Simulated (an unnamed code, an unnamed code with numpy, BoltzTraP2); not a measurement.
# NaCuI2 (invented, alpha-NaFeO2 type): Seebeck coefficient, 600 K against p-type doping, fitted and tested on a withheld row

System: NaCuI2 (invented, alpha-NaFeO2 type), 1 Na, 1 Cu and 2 I in the cell, space group R-3m. Cell as run: a = 7.627, b = 7.627, c = 7.627 Å, angles 32.6, 32.6, 32.6°, 4 atoms. From the study “Band extrema and thermoelectric coefficients of NaCuI2 (invented, alpha-NaFeO2 type)”.

Method: DFT PBE, scalar-relativistic, plane waves, PAW (unnamed code). Settings shared by all rows: cutoff 420 eV. At 300 K and 1e18 cm⁻³ the holes give a Lorenz number of 2.28e-8 V²/K², against 1.86e-8 for one parabolic band: non-parabolic or further bands raise it, and so does an edge that the interpolation resolves poorly, so the value is rough. Semilocal functionals usually give gaps that are too small, and light masses that are too light along with them. Spin–orbit coupling is left out, which can shift and split bands of the heavier elements. The structure was built on a prototype and is not known to exist; its stability against other structures was not tested.

Boltzmann transport in rigid bands with a constant relaxation time, without phonon drag. Mean of the diagonal.

Results; the value marked ? is withheld:

| p-type doping (cm⁻³) | Seebeck coefficient, 600 K (μV/K) |
| --- | --- |
| 1.000e17 | 1049.3 |
| 1.000e18 | 850.9 |
| 3.000e18 | 756.3 |
| 1.000e19 | 652.6 |
| 3.000e19 | 558.0 |
| 1.000e20 | 454.7 |
| 3.000e20 | 361.0 |
| 1.000e21 | ? |

**Question.** What Seebeck coefficient, 600 K should the row at p-type doping = 1.000e21 cm⁻³ hold? Fit a suitable law to the other rows.

**Law.** For a non-degenerate semiconductor the Seebeck coefficient moves by (k/e) ln 10 = 198 μV/K for each decade of carriers, a straight line in log10 n. Only rows with |S| over 200 μV/K (a picked bound, near the onset of degeneracy) and past any maximum of |S| are used. In symbols, S = c0 + c1 log10 n, with Seebeck coefficient, 600 K in μV/K.

**Fit.** Least squares on 7 rows: the means are 18.9187 for log10 n and 668.971 for the value; the sums about the means are Sxx = 8.63634 and Sxy = -1710.34. So c1 = Sxy/Sxx = -198.04 and c0 = 668.971 − c1 × 18.9187 = 4415.63.

| p-type doping (cm⁻³) | log10 n | computed | fit | computed − fit |
| --- | --- | --- | --- | --- |
| 1.000e17 | 17 | 1049.3 | 1048.95 | 0.35 |
| 1.000e18 | 18 | 850.9 | 850.91 | -0.01 |
| 3.000e18 | 18.477 | 756.3 | 756.44 | -0.14 |
| 1.000e19 | 19 | 652.6 | 652.87 | -0.27 |
| 3.000e19 | 19.477 | 558.0 | 558.40 | -0.40 |
| 1.000e20 | 20 | 454.7 | 454.83 | -0.13 |
| 3.000e20 | 20.477 | 361.0 | 360.36 | 0.64 |

The slope is -198 μV/K a decade, 100 % of the non-degenerate 198.

**Prediction.** At p-type doping = 1.000e21 cm⁻³, log10 n = 21, so the law predicts 256.79 μV/K. The computed value is 260.0 μV/K, 3.21 above the prediction (1.3 % of it). The row lies beyond the fitted rows, so this is an extrapolation. The miss is 9.5 times the rms residual of the fit, 0.34.

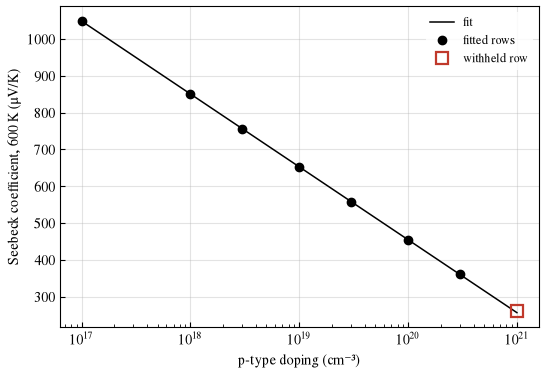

The rows, the fitted law and the withheld row.

Wall times in the study that this comes from, which may hold more runs than are used here (unnamed code, PBE, NaCuI2, 4 atoms, cutoff 420 eV), all on 2 threads of Intel Xeon Platinum 8488C (Sapphire Rapids), shared host:

| run | k-mesh | dense mesh | runs | wall time |
| --- | --- | --- | --- | --- |
| SCF | 6×6×6 | – | 1 | 4.6 s |
| cell relaxation | 6×6×6 | – | 1 | 23 s |
| cell relaxation | 9×9×9 | – | 2 | 19 to 57 s each |
| SCF, dense-mesh levels and bands, from a saved state | 9×9×9 | 18×18×18 | 1 | 53 s |
| SCF and states at listed k-points, from a saved state | 9×9×9 | – | 1 | 26 s |

[Hosts, paths, dates, database ids (printed as entryN), source tags and the programs' standing remarks are cut or masked in the printed files.]
